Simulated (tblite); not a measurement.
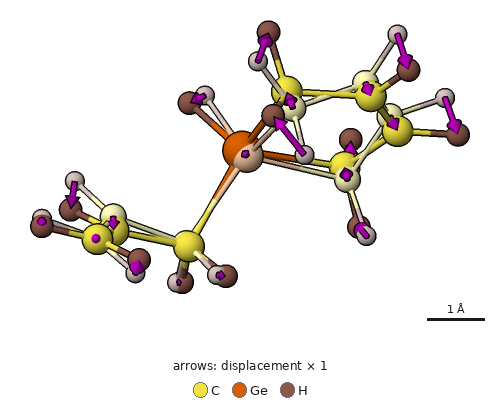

This is a relaxation of C$_{7}$H$_{12}$Ge. The starting structure is drawn faded, the final one solid; purple arrows show the displacements, at their true length. The two geometries are superimposed by the best rigid fit.

The picture is a ball-and-stick view, seen from a free direction.

Level of theory: GFN2-xTB geometry optimisation, gas phase (tblite). 

Question: Atoms of which element are displaced furthest, and by how much?

Answer: Hydrogen: up to 0.89 Å, against 0.36 Å for carbon.

Question: What did the optimiser do to the structure, and how much energy did it gain?

Answer: The largest move after the best rigid fit is that of an H atom, 0.89 Å. By element the largest moves are H 0.89 Å, C 0.36 Å, Ge 0.16 Å. Some distances before and after: C–Ge 1.919 → 2.006 Å, C–Ge 1.942 → 1.996 Å, C–H 1.133 → 1.082 Å, C–C 1.276 → 1.323 Å. Among the angles between lasting bonds that change: H–C–H 116.8° → 106.7°, Ge–C–H 105.4° → 113.0°, C–C–C 117.6° → 124.7°. Among other motions, torsion angles change about C–Ge by about 35°, C–Ge by about 35°, C–C by about 30°. Over 93 geometry steps the energy falls by 15.4 kcal/mol. Cost: 0.57 s on 1 thread of Arm Neoverse V2, on a shared host.
